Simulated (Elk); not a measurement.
Field-gradient calculation of Cr

Cr (slab, 4 atoms in the cell), computed with DFT, PBE, all-electron APW+lo, Dirac cores, scalar-relativistic bands, spin-polarised (Elk 11.2.3 (patched build)).

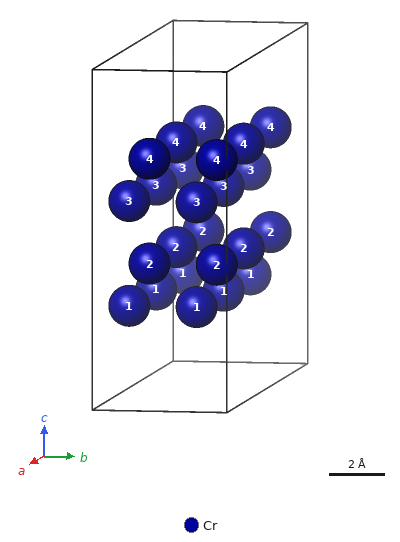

Fig. 1: The structure as given in the input (spheres-only view of the 3 × 2 repeat of the cell, with the vacuum cut short, seen slightly off an axis; atoms are numbered from 1 in the order of the input).

Input (elk.in):
```
tasks
  0
  41
  31
  115

xctype
  20

rgkmax
  7.0

gmaxvr
  12.0

lmaxapw
  8

lmaxo
  6

lmaxi
  3

nrmtscf
  1.5

nempty
  12

epspot
  1e-06

epsengy
  1e-05

maxscl
  120

lradstp
  4

swidth
  0.00184

reducebf
  0.5

spinpol
  .true.

tshift
  .false.

sppath
  './'

avec
  4.66161993137 -0.00000000002 0.00000000000
  -1.55387331041 4.39501741972 0.00000000000
  0.00000000000 0.00000000000 35.98510972819

atoms
  1
  'Cr.in'
  4
  0.250000000000 0.250000000000 0.344957335301   0.000 0.000 -0.500
  0.750000000000 0.750000000000 0.446602653237   0.000 0.000 -0.500
  0.250000000000 0.250000000000 0.553397313689   0.000 0.000 -0.500
  0.750000000000 0.750000000000 0.655042697174   0.000 0.000 -0.500

ngridk
  12 12 1

plot1d
  2 120
  0.1300000000 0.2900000000 0.0000000000
  0.1300000000 0.2900000000 1.0000000000
```

Species file Cr.in:
```
 'Cr'                                       : spsymb
 'chromium'                                 : spname
  -24.0000                                  : spzn
   94783.09202                              : spmass
  0.408248E-06    2.1700    49.5382    500    : rminsp, rmt, rmaxsp, nrmt
  10                                        : nstsp
   1   0   1   2.00000  T                   : nsp, lsp, ksp, occsp, spcore
   2   0   1   2.00000  T
   2   1   1   2.00000  T
   2   1   2   4.00000  T
   3   0   1   2.00000  F
   3   1   1   2.00000  F
   3   1   2   4.00000  F
   3   2   2   3.00000  F
   3   2   3   2.00000  F
   4   0   1   1.00000  F
   1                                        : apword
    0.1500   0  F                           : apwe0, apwdm, apwve
   0                                        : nlx
   6                                        : nlorb
   0   2                                    : lorbl, lorbord
    0.1500   0  F                           : lorbe0, lorbdm, lorbve
    0.1500   1  F
   1   2                                    : lorbl, lorbord
    0.1500   0  F                           : lorbe0, lorbdm, lorbve
    0.1500   1  F
   2   2                                    : lorbl, lorbord
    0.1500   0  F                           : lorbe0, lorbdm, lorbve
    0.1500   1  F
   0   2                                    : lorbl, lorbord
    0.1500   0  F                           : lorbe0, lorbdm, lorbve
   -2.7020   0  T
   1   2                                    : lorbl, lorbord
    0.1500   0  F                           : lorbe0, lorbdm, lorbve
   -1.6530   0  T
   2   2                                    : lorbl, lorbord
    0.1500   0  F                           : lorbe0, lorbdm, lorbve
   -0.1134   0  T
```

Run on 2 threads of Arm Neoverse V2, 24 GiB of memory available, shared host.

Launched with:
```bash
OMP_NUM_THREADS=2 elk
```

Standard output:
```
┌─────────────────────────────────┐
│ Elk code version 11.2.3 started │
└─────────────────────────────────┘

Info(readinput): the functional depends on the density's gradient
 twice the muffin-tin radial points are taken where nrmtscf is not given

┌──────────────────┐
│ Current task : 0 │
└──────────────────┘

Info(gndstate): no moment of its own; a second start begins; STATE.OUT holds the state before

Info(gndstate): the second start gave no lower state; one of another order, or behind a
 stronger field, isn't excluded

┌───────────────────┐
│ Current task : 41 │
└───────────────────┘

Info(potplot):
 1D Coulomb potential plot written to VCL1D.OUT
 1D exchange-correlation potential plot written to VXC1D.OUT
 vertex location lines written to VLINES.OUT

┌───────────────────┐
│ Current task : 31 │
└───────────────────┘

Info(rhoplot):
 1D density plot written to RHO1D.OUT
 vertex location lines written to RHOLINES.OUT

┌────────────────────┐
│ Current task : 115 │
└────────────────────┘

Info(writeefg): electric field gradient written to EFG.OUT

┌──────────────────┐
│ Elk code stopped │
└──────────────────┘
```

INFO.OUT (set-up, first and last loops):
```
┌─────────────────────────┐
│ Elk code version 11.2.3 │
└─────────────────────────┘

All units are atomic (Hartree, Bohr, etc.)

┌─────────────────────────────────────────────────┐
│ Ground-state run starting from atomic densities │
└─────────────────────────────────────────────────┘

Lattice vectors :
   4.661619931     -0.2000000000E-10   0.000000000
  -1.553873310       4.395017420       0.000000000
   0.000000000       0.000000000       35.98510973

Reciprocal lattice vectors :
   1.347854480      0.4765385213      -0.000000000
  0.6133556940E-11   1.429615564      -0.000000000
  -0.000000000      -0.000000000      0.1746051451

Unit cell volume      :    737.2593585
Brillouin zone volume :   0.3364490536

Muffin-tin inner radius fraction :   0.1000000000E-01

Nuclei treated as point charges

Species : 1 (Cr)
 parameters loaded from : Cr.in
 name : chromium
 nuclear charge    :   -24.00000000
 electronic charge :    24.00000000
 atomic mass :    94783.09202
 muffin-tin radius :    2.170000000
 number of radial points in muffin-tin :    749
 inner part over the whole radius :   0.9334901234E-02
 number on inner part of muffin-tin    :    529
 approximate nuclear radius :   0.6987106690E-04
 number of mesh points to nuclear radius :    262
 atomic positions (lattice), magnetic fields (Cartesian) :
  1 :   0.25000000  0.25000000  0.34495734    0.00000000  0.00000000 -0.50000000
  2 :  -0.25000000 -0.25000000  0.44660265    0.00000000  0.00000000 -0.50000000
  3 :   0.25000000  0.25000000 -0.44660269    0.00000000  0.00000000 -0.50000000
  4 :  -0.25000000 -0.25000000 -0.34495730    0.00000000  0.00000000 -0.50000000

Total number of atoms per unit cell :    4
Total muffin-tin volume :    171.2094776
 ratio of muffin-tin to unit cell volume :   0.2322242175

Spin treatment :
 spin-polarised
 global magnetic field (Cartesian) :    0.000000000       0.000000000       0.000000000
 collinear magnetisation in z-direction

Number of Bravais lattice symmetries :    8
Number of crystal symmetries         :    8
Crystal has inversion symmetry
Real symmetric eigensolver will be used

k-point grid :     12    12     1
k-point offset :    0.000000000       0.000000000       0.000000000
k-point set is reduced with full crystal symmetry group
Total number of k-points :       43

Muffin-tin radius times maximum |G+k| :    7.000000000
 using average radius
Maximum |G+k| for APW functions       :    3.225806452
Maximum (1/2)|G+k|²                   :    5.202913632
Maximum |G| for potential and density :    12.00000000
Constant for pseudocharge density :    7
 order of it for each species :   14
 order of it for pair densities of each species (exact exchange by exxq0 0: 14) :   10
Radial integration step length :    4

G-vector grid sizes :     18    18   140
Number of G-vectors :    21477

Maximum angular momentum used for
 APW functions            :    8
 outer part of muffin-tin :    6
 inner part of muffin-tin :    3

Total nuclear charge    :   -96.00000000
Total core charge       :    40.00000000
Total valence charge    :    56.00000000
Total excess charge     :    0.000000000
Total electronic charge :    96.00000000

Effective Wigner radius, rₛ :    1.223921275

Number of empty states         :     48
Total number of valence states :    154
Total number of core states    :     40

Third-order local-orbitals added for an l without core states : T
Total number of local-orbitals :     92

Exchange-correlation functional :     20     0     0
 Perdew-Burke-Ernzerhof, Phys. Rev. Lett. 77, 3865 (1996)
 gradient requirement :    1
 generalised gradient approximation (GGA)

Smearing type :    3
 Fermi-Dirac
Smearing width :   0.1840000000E-02
Effective electronic temperature (K) :    581.0260456

Mixing type :    3
 Broyden mixing, J. Phys. A: Math. Gen. 17, L317 (1984)

Kohn-Sham potential initialised from atomic data

┌──────────────────────────────┐
│ Self-consistent loop started │
└──────────────────────────────┘

┌─────────────────┐
│ Loop number : 1 │
└─────────────────┘

Energies :
 Fermi                       :     0.26526193019763E-01
 sum of occupied eigenvalues :     -2470.8672220030
 electron kinetic            :      4228.1256731481
 core electron kinetic       :      3851.7588303775
 Coulomb                     :     -8242.7099439844
 Coulomb potential           :     -6423.4019665099
 nuclear-nuclear             :      2248.8228471958
 electron-nuclear            :     -14572.242289708
 Hartree                     :      4080.7094985279
 Madelung                    :     -5031.0089607294
 xc potential                :     -275.43494140130
 xc effective B-field        :    -0.64076246475154E-01
 external B-field            :      0.0000000000000
 exchange                    :     -189.18171592967
 correlation                 :     -4.3692300951805
 electron entropic           :    -0.19906134936349E-02
 total energy                :     -4208.1372074746
 (external B-field energy excluded from total)

Charges :
 core                        :    40.00000000
 valence                     :    56.00000000
 interstitial                :    7.724779608
 muffin-tins (core leakage)
  species : 1 (Cr)
   atom 1                    :    21.55416031     ( -0.7467429501E-06)
   atom 2                    :    22.58344989     ( -0.7467389747E-06)
   atom 3                    :    22.58344989     ( -0.7467389747E-06)
   atom 4                    :    21.55416031     ( -0.7467429501E-06)
 total in muffin-tins        :    88.27522039
 total calculated charge     :    96.00103349
 total charge                :    96.00000000
 error                       :   0.1033488400E-02

Moments :
 interstitial                :   0.3120865200
 muffin-tins
  species : 1 (Cr)
   atom 1                    :   0.9237238450
   atom 2                    :   0.7863987760
   atom 3                    :   0.7863987760
   atom 4                    :   0.9237238450
 total in muffin-tins        :    3.420245242
 total moment                :    3.732331762

┌─────────────────┐
│ Loop number : 2 │
└─────────────────┘

Energies :
 Fermi                       :     0.29896983927671E-01
 sum of occupied eigenvalues :     -2470.6010975071
 electron kinetic            :      4230.8455701171
 core electron kinetic       :      3852.2426852803
 Coulomb                     :     -8243.1673918658
 Coulomb potential           :     -6443.0074620491
 nuclear-nuclear             :      2248.8228471958
 electron-nuclear            :     -14553.543022295
 Hartree                     :      4061.5527832339
 Madelung                    :     -5021.6636608413
 xc potential                :     -258.29456979731
 xc effective B-field        :    -0.56225450792805E-01
 external B-field            :      0.0000000000000
 exchange                    :     -189.13823484891
 correlation                 :     -4.3673790822628
 electron entropic           :    -0.18809588212581E-02
 total energy                :     -4205.8293166387
 (external B-field energy excluded from total)

Charges :
 core                        :    40.00000000
 valence                     :    56.00000000
 interstitial                :    7.780364768
 muffin-tins (core leakage)
  species : 1 (Cr)
   atom 1                    :    21.73094523     ( -0.7467443268E-06)
   atom 2                    :    22.37887238     ( -0.7467403194E-06)
   atom 3                    :    22.37887238     ( -0.7467403194E-06)
   atom 4                    :    21.73094523     ( -0.7467443268E-06)
 total in muffin-tins        :    88.21963523
 total calculated charge     :    96.00105440
 total charge                :    96.00000000
 error                       :   0.1054397880E-02

Moments :
 interstitial                :   0.2449286911
 muffin-tins
  species : 1 (Cr)
   atom 1                    :   0.9210166378
   atom 2                    :   0.6731862760
   atom 3                    :   0.6731862760
   atom 4                    :   0.9210166378
 total in muffin-tins        :    3.188405828
 total moment                :    3.433334519

RMS change in Kohn-Sham potential (target) :    4.308343941     (  0.1000000000E-05)
Absolute change in total energy (target)   :    2.307890836     (  0.1000000000E-04)

[... loops left out ...]

┌──────────────────┐
│ Loop number : 75 │
└──────────────────┘

Energies :
 Fermi                       :     0.78744363879694E-01
 sum of occupied eigenvalues :     -2470.2099322676
 electron kinetic            :      4251.6397983745
 core electron kinetic       :      3851.0281435216
 Coulomb                     :     -8259.9786722827
 Coulomb potential           :     -6468.7990869623
 nuclear-nuclear             :      2248.8228471958
 electron-nuclear            :     -14561.618154604
 Hartree                     :      4052.8166351256
 Madelung                    :     -5025.5791288015
 xc potential                :     -253.05064367954
 xc effective B-field        :    -0.13348183514394E-09
 external B-field            :      0.0000000000000
 exchange                    :     -190.75877187567
 correlation                 :     -4.3543628909222
 electron entropic           :    -0.11862236214476E-02
 total energy                :     -4203.4531948984
 (external B-field energy excluded from total)

Charges :
 core                        :    40.00000000
 valence                     :    56.00000000
 interstitial                :    6.622653111
 muffin-tins (core leakage)
  species : 1 (Cr)
   atom 1                    :    22.29466103     ( -0.7467650960E-06)
   atom 2                    :    22.39401242     ( -0.7467644050E-06)
   atom 3                    :    22.39401242     ( -0.7467644050E-06)
   atom 4                    :    22.29466103     ( -0.7467650960E-06)
 total in muffin-tins        :    89.37734689
 total calculated charge     :    96.00071972
 total charge                :    96.00000000
 error                       :   0.7197248274E-03

Moments :
 interstitial                :  -0.8392211076E-05
 muffin-tins
  species : 1 (Cr)
   atom 1                    :  -0.5327223383E-04
   atom 2                    :   0.5755116123E-05
   atom 3                    :   0.5755116123E-05
   atom 4                    :  -0.5327223383E-04
 total in muffin-tins        :  -0.9503423541E-04
 total moment                :  -0.1034264465E-03

RMS change in Kohn-Sham potential (target) :   0.2009536234E-06 (  0.1000000000E-05)
Absolute change in total energy (target)   :   0.5660112038E-05 (  0.1000000000E-04)

Convergence targets achieved

┌──────────────────┐
│ Loop number : 76 │
└──────────────────┘

Energies :
 Fermi                       :     0.78744363515321E-01
 sum of occupied eigenvalues :     -2470.2099323455
 electron kinetic            :      4251.6397979994
 core electron kinetic       :      3851.0281434362
 Coulomb                     :     -8259.9786722911
 Coulomb potential           :     -6468.7990837939
 nuclear-nuclear             :      2248.8228471958
 electron-nuclear            :     -14561.618157790
 Hartree                     :      4052.8166383029
 Madelung                    :     -5025.5791303942
 xc potential                :     -253.05064655074
 xc effective B-field        :    -0.13262879749409E-09
 external B-field            :      0.0000000000000
 exchange                    :     -190.75877187844
 correlation                 :     -4.3543628911670
 electron entropic           :    -0.11862236270205E-02
 total energy                :     -4203.4531952850
 (external B-field energy excluded from total)

Charges :
 core                        :    40.00000000
 valence                     :    56.00000000
 interstitial                :    6.622653107
 muffin-tins (core leakage)
  species : 1 (Cr)
   atom 1                    :    22.29466099     ( -0.7467641669E-06)
   atom 2                    :    22.39401246     ( -0.7467642931E-06)
   atom 3                    :    22.39401246     ( -0.7467642931E-06)
   atom 4                    :    22.29466099     ( -0.7467641669E-06)
 total in muffin-tins        :    89.37734689
 total calculated charge     :    96.00071972
 total charge                :    96.00000000
 error                       :   0.7197248205E-03

Moments :
 interstitial                :  -0.8384396500E-05
 muffin-tins
  species : 1 (Cr)
   atom 1                    :  -0.5310497501E-04
   atom 2                    :   0.5774277745E-05
   atom 3                    :   0.5774277745E-05
   atom 4                    :  -0.5310497501E-04
 total in muffin-tins        :  -0.9466139453E-04
 total moment                :  -0.1030457910E-03

┌──────────────────────────────┐
│ Self-consistent loop stopped │
└──────────────────────────────┘

Wrote STATE.OUT
```

File EVALCORE.OUT:
```
Species :    1 (Cr), atom :    1
 n =  1, l =  0, k =  1 :   -215.9191658
 n =  2, l =  0, k =  1 :   -24.37363799
 n =  2, l =  1, k =  1 :   -20.67206299
 n =  2, l =  1, k =  2 :   -20.35439185

Species :    1 (Cr), atom :    2
 n =  1, l =  0, k =  1 :   -215.9232079
 n =  2, l =  0, k =  1 :   -24.38277640
 n =  2, l =  1, k =  1 :   -20.68068170
 n =  2, l =  1, k =  2 :   -20.36304846

Species :    1 (Cr), atom :    3
 n =  1, l =  0, k =  1 :   -215.9232079
 n =  2, l =  0, k =  1 :   -24.38277640
 n =  2, l =  1, k =  1 :   -20.68068170
 n =  2, l =  1, k =  2 :   -20.36304846

Species :    1 (Cr), atom :    4
 n =  1, l =  0, k =  1 :   -215.9191658
 n =  2, l =  0, k =  1 :   -24.37363799
 n =  2, l =  1, k =  1 :   -20.67206299
 n =  2, l =  1, k =  2 :   -20.35439185
```

File EFG.OUT:
```
(electric field gradient tensor is in Cartesian coordinates)


Species :    1 (Cr), atom :    1

 EFG tensor :
  0.3052229524      0.3930711075E-01 -0.7234821515E-16
  0.3930711075E-01  0.3330172770     -0.3797927416E-16
 -0.7234821515E-16 -0.3797927416E-16 -0.6382402294
 trace :   0.1110223025E-14
 eigenvalues :
 -0.6382402294      0.2774286278      0.3608116015


Species :    1 (Cr), atom :    2

 EFG tensor :
 -0.4395391276E-01  0.1558144871E-01 -0.3804228043E-16
  0.1558144871E-01 -0.3293616472E-01  0.7784251512E-16
 -0.3804228043E-16  0.7784251512E-16  0.7689007748E-01
 trace :  -0.4579669977E-15
 eigenvalues :
 -0.5497166081E-01 -0.2191841668E-01  0.7689007748E-01


Species :    1 (Cr), atom :    3

 EFG tensor :
 -0.4395388713E-01  0.1558148078E-01 -0.8019151527E-16
  0.1558148078E-01 -0.3293611641E-01 -0.2391347256E-16
 -0.8019151527E-16 -0.2391347256E-16  0.7689000354E-01
 trace :   0.9714451465E-16
 eigenvalues :
 -0.5497165785E-01 -0.2191834569E-01  0.7689000354E-01


Species :    1 (Cr), atom :    4

 EFG tensor :
  0.3052229615      0.3930713939E-01  0.1290640234E-15
  0.3930713939E-01  0.3330173063      0.1432680807E-15
  0.1290640234E-15  0.1432680807E-15 -0.6382402679
 trace :   0.2664535259E-14
 eigenvalues :
 -0.6382402679      0.2774286167      0.3608116511
```

Results in brief:

```json
{"quantity": "outcome", "value": "converged"}
{"quantity": "total energy", "value": "−4203.453195 hartree"}
{"quantity": "Fermi energy", "value": "0.078744 hartree"}
{"quantity": "wall time", "value": "7.2 min (CPU time 14 min)"}
{"quantity": "peak memory", "value": "0.14 GiB"}
```

Remarks:

The electronic state found may not be the lowest one.
